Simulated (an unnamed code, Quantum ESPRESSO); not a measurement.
# Work function of Pb(110), 7 layers, part 2 of 6

How much energy does it take to lift an electron out of Pb(110), 7 layers, and how far do the settings matter?

Quantum ESPRESSO 7.5; plane-wave DFT, PBE, GBRV ultrasoft pseudopotentials; geometry and cross-check by the unnamed code with PAW datasets.

So far. Step 2 (Relaxation with the unnamed code): The relaxation lowers the energy by 10 meV an atom. Held were the atoms numbered 3, 4 and 5; the forces quoted are those on the free ones.

## Step 3: Self-consistent run

One self-consistent run gives the Fermi level and the density from which pp.x builds the potential.

Level of this step: plane-wave DFT, PBE, GBRV ultrasoft pseudopotentials (Quantum ESPRESSO 7.5).

scf.in reads:

```
&control
  prefix = 'scf'
  outdir = './out'
  pseudo_dir = './pseudo'
  calculation = 'scf'
  tprnfor = .true.
/
&system
  ibrav = 0
  nat = 7
  ntyp = 1
  ecutwfc = 40
  ecutrho = 200
  occupations = 'smearing'
  smearing = 'mv'
  degauss = 0.02
/
&electrons
  conv_thr = 1e-07
  mixing_beta = 0.4
  electron_maxstep = 120
  mixing_mode = 'local-TF'
/
ATOMIC_SPECIES
  Pb  207.2000  pb_pbe_v1.uspp.F.UPF
CELL_PARAMETERS angstrom
  4.95000000000000 0.00000000000000 0.00000000000000
  0.00000000000000 3.50017856690000 0.00000000000000
  0.00000000000000 0.00000000000000 26.50053570060000
ATOMIC_POSITIONS crystal
  Pb  0.000000000000 0.000000000000 0.305859260652
  Pb  0.500000000000 0.500000000000 0.362804965175
  Pb  0.000000000000 0.000000000000 0.433960230000
  Pb  0.500000000000 0.500000000000 0.500000000000
  Pb  0.000000000000 0.000000000000 0.566039770000
  Pb  0.500000000000 0.500000000000 0.637195036927
  Pb  0.000000000000 0.000000000000 0.694140740928
K_POINTS automatic
  6 8 1 0 0 0
```

On the command line:

```console
$ OMP_NUM_THREADS=1 mpirun -n 4 pw.x -nk 2 -in scf.in > scf.out
```

What it wrote:

```text
Program PWSCF v.7.5 starts
[citation notice left out]

     Parallel version (MPI & OpenMP), running on       4 processor cores
     Number of MPI processes:                 4
     Threads/MPI process:                     1

     MPI processes distributed on     1 nodes
[...]
Current dimensions of program PWSCF are:
     Max number of different atomic species (ntypx) = 10
     Max number of k-points (npk) =  40000
     Max angular momentum in pseudopotentials (lmaxx) =  4
     Message from routine setup:
     using ibrav=0 with symmetry is DISCOURAGED, use correct ibrav instead

     K-points division:     npool     =       2
     R & G space division:  proc/nbgrp/npool/nimage =       2
     Subspace diagonalization in iterative solution of the eigenvalue problem:
     a serial algorithm will be used

     Parallelization info
     --------------------
     sticks:   dense  smooth     PW     G-vecs:    dense   smooth      PW
     Min         490     395    117                73946    52973    8615
     Max         493     396    118                73949    52982    8634
     Sum         983     791    235               147895   105955   17249

     Using Slab Decomposition

     bravais-lattice index     =            0
     lattice parameter (alat)  =       9.3541  a.u.
     unit-cell volume          =    3098.4654 (a.u.)^3
     number of atoms/cell      =            7
     number of atomic types    =            1
     number of electrons       =        98.00
     number of Kohn-Sham states=           59
     kinetic-energy cutoff     =      40.0000  Ry
     charge density cutoff     =     200.0000  Ry
     scf convergence threshold =      1.0E-07
     mixing beta               =       0.4000
     number of iterations used =            8  local-TF  mixing
     Exchange-correlation= SLA  PW   PBE  PBE
                           (   1   4   3   4   0   0   0)

     celldm(1)=   9.354144  celldm(2)=   0.000000  celldm(3)=   0.000000
     celldm(4)=   0.000000  celldm(5)=   0.000000  celldm(6)=   0.000000

     crystal axes: (cart. coord. in units of alat)
               a(1) = (   1.000000   0.000000   0.000000 )
               a(2) = (   0.000000   0.707107   0.000000 )
               a(3) = (   0.000000   0.000000   5.353644 )

     reciprocal axes: (cart. coord. in units 2 pi/alat)
               b(1) = (  1.000000  0.000000  0.000000 )
               b(2) = (  0.000000  1.414214  0.000000 )
               b(3) = (  0.000000  0.000000  0.186789 )

     PseudoPot. # 1 for Pb read from file:
     ./pseudo/pb_pbe_v1.uspp.F.UPF
     Pseudo is Ultrasoft + core correction, Zval = 14.0
     Generated by new atomic code, or converted to UPF format
     Using radial grid of  899 points,  6 beta functions with:
                l(1) =   0
                l(2) =   0
                l(3) =   1
                l(4) =   1
                l(5) =   2
                l(6) =   2
     Q(r) pseudized with  6 coefficients,  rinner =    1.000   1.000   1.000
                                                       1.000   1.000

     atomic species   valence    mass     pseudopotential
     Pb               14.00   207.20000     Pb( 1.00)

      8 Sym. Ops., with inversion, found

   Cartesian axes

     site n.     atom                  positions (alat units)
         1        Pb     tau(   1) = (   0.0000000   0.0000000   1.6374615  )
         2        Pb     tau(   2) = (   0.5000000   0.3535534   1.9423285  )
         3        Pb     tau(   3) = (   0.0000000   0.0000000   2.3232684  )
         4        Pb     tau(   4) = (   0.5000000   0.3535534   2.6768218  )
         5        Pb     tau(   5) = (   0.0000000   0.0000000   3.0303752  )
         6        Pb     tau(   6) = (   0.5000000   0.3535534   3.4113151  )
         7        Pb     tau(   7) = (   0.0000000   0.0000000   3.7161821  )

     number of k points=    20  Marzari-Vanderbilt smearing, width (Ry)=  0.0200
                       cart. coord. in units 2pi/alat
        k(    1) = (   0.0000000   0.0000000   0.0000000), wk =   0.0416667
        k(    2) = (   0.0000000   0.1767767   0.0000000), wk =   0.0833333
        k(    3) = (   0.0000000   0.3535534   0.0000000), wk =   0.0833333
        k(    4) = (   0.0000000   0.5303301   0.0000000), wk =   0.0833333
        k(    5) = (   0.0000000  -0.7071068   0.0000000), wk =   0.0416667
        k(    6) = (   0.1666667   0.0000000   0.0000000), wk =   0.0833333
        k(    7) = (   0.1666667   0.1767767   0.0000000), wk =   0.1666667
        k(    8) = (   0.1666667   0.3535534   0.0000000), wk =   0.1666667
        k(    9) = (   0.1666667   0.5303301   0.0000000), wk =   0.1666667
        k(   10) = (   0.1666667  -0.7071068   0.0000000), wk =   0.0833333
[...]
k(   20) = (  -0.5000000  -0.7071068   0.0000000), wk =   0.0416667

     Dense  grid:   147895 G-vectors     FFT dimensions: (  45,  30, 225)

     Smooth grid:   105955 G-vectors     FFT dimensions: (  40,  27, 216)

     Check: negative core charge=   -0.000007

     Initial potential from superposition of free atoms

     starting charge      97.9835, renormalised to      98.0000

     negative rho (up, down):  1.151E-01 0.000E+00
     Starting wfcs are   63 randomized atomic wfcs

     Self-consistent Calculation

     iteration #  1     ecut=    40.00 Ry     beta= 0.40
     Davidson diagonalization with overlap
     ethr =  1.00E-02,  avg # of iterations =  2.6

     Threshold (ethr) on eigenvalues was too large:
     Diagonalizing with lowered threshold

     Davidson diagonalization with overlap
     ethr =  7.68E-05,  avg # of iterations =  5.5

     negative rho (up, down):  1.133E-01 0.000E+00

     total energy              =   -1149.05157485 Ry
     estimated scf accuracy    <       0.09136596 Ry

     iteration #  2     ecut=    40.00 Ry     beta= 0.40
[...]
negative rho (up, down):  1.118E-01 0.000E+00

[...]
total energy              =   -1149.03741118 Ry
     estimated scf accuracy    <       0.05868118 Ry

     iteration #  3     ecut=    40.00 Ry     beta= 0.40
[...]
negative rho (up, down):  1.133E-01 0.000E+00

[...]
total energy              =   -1149.04298849 Ry
     estimated scf accuracy    <       0.00422899 Ry

     iteration #  4     ecut=    40.00 Ry     beta= 0.40
[...]
negative rho (up, down):  1.143E-01 0.000E+00

[...]
total energy              =   -1149.04250760 Ry
     estimated scf accuracy    <       0.00343548 Ry

     iteration #  5     ecut=    40.00 Ry     beta= 0.40
[...]
negative rho (up, down):  1.122E-01 0.000E+00

[...]
total energy              =   -1149.04265286 Ry
     estimated scf accuracy    <       0.00128008 Ry

     iteration #  6     ecut=    40.00 Ry     beta= 0.40
[...]
negative rho (up, down):  1.140E-01 0.000E+00

[...]
total energy              =   -1149.04262864 Ry
     estimated scf accuracy    <       0.00053400 Ry

     iteration #  7     ecut=    40.00 Ry     beta= 0.40
[...]
negative rho (up, down):  1.204E-01 0.000E+00

[...]
total energy              =   -1149.04297136 Ry
     estimated scf accuracy    <       0.00024688 Ry

     iteration #  8     ecut=    40.00 Ry     beta= 0.40
[...]
negative rho (up, down):  1.200E-01 0.000E+00

[...]
total energy              =   -1149.04303175 Ry
     estimated scf accuracy    <       0.00002973 Ry

     iteration #  9     ecut=    40.00 Ry     beta= 0.40
[...]
negative rho (up, down):  1.187E-01 0.000E+00

[...]
total energy              =   -1149.04306755 Ry
     estimated scf accuracy    <       0.00000738 Ry

     iteration # 10     ecut=    40.00 Ry     beta= 0.40
[...]
negative rho (up, down):  1.186E-01 0.000E+00

[...]
total energy              =   -1149.04307021 Ry
     estimated scf accuracy    <       0.00000118 Ry

     iteration # 11     ecut=    40.00 Ry     beta= 0.40
[...]
negative rho (up, down):  1.188E-01 0.000E+00

[...]
End of self-consistent calculation

          k = 0.0000 0.0000 0.0000 ( 13283 PWs)   bands (ev):

   -13.9955 -13.9303 -13.9259 -13.8865 -13.8833 -13.8583 -13.8507 -13.8469
   -13.8337 -13.8186 -13.8022 -13.8011 -13.7937 -13.7889 -13.7680 -13.7678
   -13.7420 -13.7363 -13.7259 -13.7144 -13.7116 -13.7007 -13.6994 -13.6992
   -13.6717 -13.6675 -13.6253 -13.6242 -13.6233 -13.5884 -13.5882 -13.5773
   -13.5549 -13.5055 -13.5029  -8.2678  -7.7315  -6.8604  -5.4181  -4.1230
    -3.5316  -3.4556   0.2659   0.9241   1.6605   1.9075   1.9653   3.1185
     3.1601   3.7909   4.4500   5.1739   5.5669   5.9245   6.1798   6.4111
     6.6330   7.1258   7.5158

          k = 0.0000 0.1768 0.0000 ( 13305 PWs)   bands (ev):

   -13.9604 -13.9131 -13.8984 -13.8887 -13.8873 -13.8569 -13.8421 -13.8418
   -13.8274 -13.8231 -13.8108 -13.8031 -13.8002 -13.7957 -13.7766 -13.7534
   -13.7465 -13.7425 -13.7308 -13.7287 -13.7100 -13.7026 -13.6957 -13.6822
   -13.6622 -13.6510 -13.6492 -13.6154 -13.6128 -13.5890 -13.5829 -13.5607
   -13.5569 -13.5141 -13.5064  -8.0681  -7.5333  -6.6664  -5.2398  -3.9881
    -3.4578  -3.4210   0.5129   1.1612   1.7048   2.0018   2.1836   3.1404
     3.2961   3.9668   4.1032   4.6313   4.7194   5.1972   5.6072   6.0283
     6.5966   6.7655   7.0290

          k = 0.0000 0.3536 0.0000 ( 13267 PWs)   bands (ev):

   -13.9456 -13.9346 -13.9089 -13.8725 -13.8716 -13.8691 -13.8597 -13.8367
   -13.8275 -13.8238 -13.8184 -13.8135 -13.7995 -13.7868 -13.7676 -13.7504
   -13.7438 -13.7420 -13.7271 -13.7086 -13.6940 -13.6881 -13.6637 -13.6509
   -13.6378 -13.6351 -13.6253 -13.6066 -13.5940 -13.5813 -13.5799 -13.5503
   -13.5492 -13.5155 -13.5145  -7.4708  -6.9414  -6.0901  -4.7242  -3.6555
    -3.4636  -3.3607   1.2358   1.4590   1.8083   1.8542   2.1430   2.5851
     2.8162   3.5016   3.6090   4.1289   4.4513   4.9136   5.1855   5.4378
     6.0873   6.2031   6.2216

          k = 0.0000 0.5303 0.0000 ( 13226 PWs)   bands (ev):

   -13.9893 -13.9709 -13.9129 -13.9053 -13.8953 -13.8930 -13.8770 -13.8712
   -13.8576 -13.8456 -13.8248 -13.8213 -13.8072 -13.7838 -13.7482 -13.7401
   -13.7210 -13.7147 -13.6969 -13.6598 -13.6569 -13.6481 -13.6386 -13.6370
   -13.6060 -13.5921 -13.5917 -13.5804 -13.5784 -13.5464 -13.5412 -13.5409
   -13.5408 -13.5165 -13.5124  -6.4998  -5.9863  -5.1756  -4.0563  -3.9910
    -3.7078  -3.4692   0.6681   1.0516   1.4073   1.4390   2.3878   2.4834
     2.9519   3.3749   3.7930   3.8382   4.2649   4.3592   5.0289   5.0721
     5.4545   5.7029   5.9649

          k = 0.0000-0.7071 0.0000 ( 13202 PWs)   bands (ev):

   -14.0050 -13.9868 -13.9247 -13.9213 -13.9107 -13.9074 -13.8796 -13.8712
   -13.8635 -13.8613 -13.8390 -13.8313 -13.8167 -13.8053 -13.7391 -13.7377
   -13.7219 -13.7046 -13.6505 -13.6502 -13.6416 -13.6415 -13.6231 -13.6207
   -13.6003 -13.5754 -13.5753 -13.5681 -13.5543 -13.5455 -13.5372 -13.5168
   -13.5152 -13.5129 -13.5109  -5.3587  -5.1514  -4.9360  -4.6084  -4.1710
    -4.0189  -3.5415   0.3998   0.6616   1.4000   1.7679   2.0728   2.1685
     2.1705   3.8655   3.9481   4.3386   4.4083   4.6594   4.7623   4.8889
     5.0472   5.4210   5.4920

          k = 0.1667 0.0000 0.0000 ( 13279 PWs)   bands (ev):

   -13.9870 -13.9237 -13.9210 -13.8787 -13.8787 -13.8580 -13.8553 -13.8424
   -13.8315 -13.8289 -13.8046 -13.8042 -13.7990 -13.7955 -13.7883 -13.7661
   -13.7613 -13.7313 -13.7258 -13.7256 -13.7164 -13.7036 -13.6994 -13.6906
   -13.6489 -13.6457 -13.6453 -13.6187 -13.6168 -13.5854 -13.5744 -13.5688
   -13.5651 -13.5116 -13.5100  -8.0912  -7.5574  -6.6969  -5.3168  -4.2794
    -4.1976  -4.0436   0.3828   0.7115   1.1340   1.5101   2.8537   3.1164
     3.8189   4.3304   4.5333   5.4472   5.7837   6.0201   6.3802   6.5388
     7.2175   7.2874   7.3647

[...]
the Fermi energy is     3.2208 ev

!    total energy              =   -1149.04307140 Ry
     estimated scf accuracy    <       0.00000009 Ry
     smearing contrib. (-TS)   =       0.00013825 Ry
     internal energy E=F+TS    =   -1149.04320965 Ry

     The total energy is F=E-TS. E is the sum of the following terms:
     one-electron contribution =   -4976.94914915 Ry
     hartree contribution      =    2534.85925316 Ry
     xc contribution           =    -443.60401215 Ry
     ewald contribution        =    1736.65069850 Ry

     convergence has been achieved in  11 iterations

     negative rho (up, down):  1.188E-01 0.000E+00

     Forces acting on atoms (cartesian axes, Ry/au):

     atom    1 type  1   force =     0.00000000    0.00000000    0.00024795
     atom    2 type  1   force =     0.00000000    0.00000000    0.00034384
     atom    3 type  1   force =     0.00000000    0.00000000   -0.00812039
     atom    4 type  1   force =     0.00000000    0.00000000    0.00000000
     atom    5 type  1   force =     0.00000000    0.00000000    0.00812039
     atom    6 type  1   force =     0.00000000    0.00000000   -0.00034384
     atom    7 type  1   force =     0.00000000    0.00000000   -0.00024795

     Total force =     0.011500     Total SCF correction =     0.001003

[...]
=------------------------------------------------------------------------------=
   JOB DONE.
=------------------------------------------------------------------------------=
```

This step gave:

| Quantity | Value |
| --- | --- |
| free energy | -15633.5274 eV |
| Fermi energy | 3.221 eV |

The run needed 11 iterations to bring the estimated error under 1e-07 Ry; the largest force on any atom, held or free, is 0.21 eV/Å.

## Step 4: Electrostatic potential

The vacuum level is read from the electrostatic potential (plot_num = 11), averaged over planes.

pot.in reads:

```
&inputpp
  prefix = 'scf'
  outdir = './out'
  filplot = 'pot.dat'
  plot_num = 11
/
```

On the command line:

```console
$ OMP_NUM_THREADS=1 mpirun -n 4 pp.x -in pot.in > pot.out
```

What it wrote:

```text
[banner, memory and clock lines left out]
Program POST-PROC v.7.5 starts

          URL

     ./out/scf.save/

     IMPORTANT: XC functional enforced from input :
     Exchange-correlation= PBE
                           (   1   4   3   4   0   0   0)
     Any further DFT definition will be discarded
     Please, verify this is what you really want

     Check: negative core charge=   -0.000007

     negative rho (up, down):  1.188E-01 0.000E+00

     Calling punch_plot, plot_num =  11
     Writing data to file  pot.dat
     Message from routine chdens:
     namelist plot not found or invalid, exiting
```

Numbers from this step:

- work function of the upper face: 3.710 eV
- slope of the potential above: 3.86e-4 eV/Å
- upper vacuum line continued to the top atoms, over the Fermi level: 3.707 eV
- work function of the lower face: 3.710 eV
- slope of the potential below: -2.63e-4 eV/Å
- lower vacuum line continued to the bottom atoms, over the Fermi level: 3.708 eV

The potential energy, planar mean oscillates, so the rows of the table below give means over windows of 1.77 Å about each position, cut where the curve ends. Its maxima inside the range that stand out by 2 % of the span (Å: eV): 8.8: -6.58, 10.6: -2.55, 12.4: -3.89, 14.1: -3.89, 15.9: -2.55, 17.7: -6.58. Its minima: 8.1: -9.07, 9.5: -9.19, 11.5: -8.96, 13.3: -9.08, 15.0: -8.96, 17.0: -9.19, 18.4: -9.07.

Electrostatic potential energy of an electron; zero at the Fermi level. Potential energy, planar mean against z; means over each step:

```tsv
z (Å)	potential energy, planar mean (eV)
0.89	3.71
2.66	3.71
4.43	3.70
6.20	3.14
7.97	-5.91
9.74	-6.68
11.51	-6.34
13.28	-6.62
15.05	-6.30
16.82	-6.79
18.59	-5.68
20.36	3.21
22.13	3.70
23.90	3.71
25.67	3.71
```

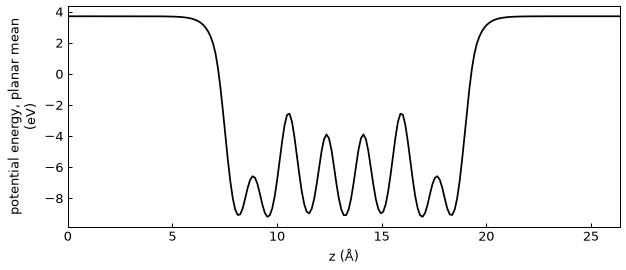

Potential energy, planar mean, plotted against z.

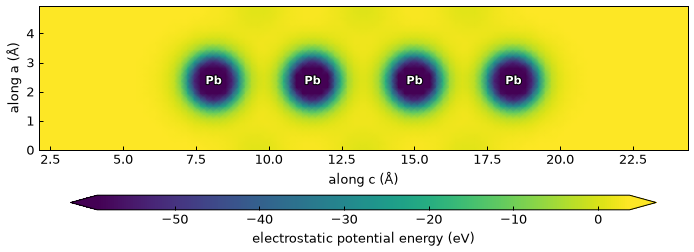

Electrostatic potential energy in the ca plane at fractional y = 0.000, with atoms of Pb within 0.2 Å of it. With pseudopotentials it is smooth inside the atoms' cores, unlike the true potential. The map starts off the cell's origin, so that atoms lie inside it. The far vacuum is left out of the map.

The vacuum is flat to 0.4 meV/Å, so its level is well defined. Inside the slab the curve depends on the local part of the pseudopotentials; only the vacuum level has a meaning of its own.

## Step 5: Planar and running averages

average.x takes the planar mean and smooths it over a window of one repeat.

avg.in reads:

```
1
pot.dat
1.0
606
3
3.3071894393
```

On the command line:

```console
$ OMP_NUM_THREADS=1 average.x < avg.in > avg.out
```

What it wrote:

```text
[banner, memory and clock lines left out]
Program AVERAGE v.7.5 starts

          URL

     Reading header from file  pot.dat
     Reading data from file  pot.dat
     Output written to file avg.dat

[...]
```

This step gave:

| Item | Value |
| --- | --- |
| average.x's running mean inside the slab, on the run's own zero | -3.166 eV |
| mean potential by an exact Fourier window inside the slab, on the run's own zero | -3.166 eV |

The potential energy (planar mean) oscillates, so the rows of the table below give means over windows of 1.79 Å about each position, cut where the curve ends. Its maxima inside the range that stand out by 2 % of the span (Å: eV): 8.9: -6.58, 10.5: -2.52, 12.3: -3.93, 14.1: -3.89, 16.0: -2.52, 17.6: -6.58. Its minima: 8.2: -9.10, 9.5: -9.18, 11.5: -8.96, 13.3: -9.13, 15.0: -8.98, 16.9: -9.20, 18.4: -9.08.

Electrostatic potential energy of an electron; zero at the Fermi level; window 1.7501 Å. Table of potential energy by z; means over each step:

```tsv
z (Å)	planar mean (eV)	running mean (eV)
0.90	3.71	3.71
2.69	3.71	3.71
4.47	3.70	3.69
6.27	3.03	2.44
8.05	-6.26	-5.73
9.84	-6.43	-6.65
11.63	-6.40	-6.32
13.43	-6.60	-6.64
15.21	-6.13	-6.14
17.00	-7.21	-7.10
18.79	-4.60	-4.14
20.59	3.42	3.13
22.38	3.70	3.70
24.16	3.71	3.71
25.96	3.71	3.71
```

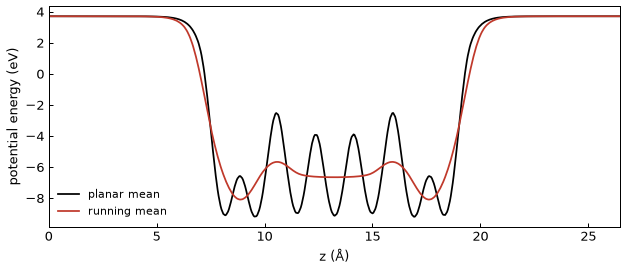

Potential energy, plotted against z.

Where the running mean is not flat inside, average.x's window, rounded to the grid, doesn't match the spacings there.

(Continued in part 3 of 6.)

[Logs are printed without paths, hosts, clocks, repeated set-up lines and the standing remarks that a program may print on its own settings, such as how far it seeks lower states.]

[Hosts, paths, dates, database ids (printed as entryN), source tags and the programs' standing remarks are cut or masked in the printed files.]

[Maps of the electrostatic potential energy from the unnamed code leave out the sawtooth potential of an applied field or a dipole correction, so their vacuum need not be flat; planar profiles and work functions include it.]
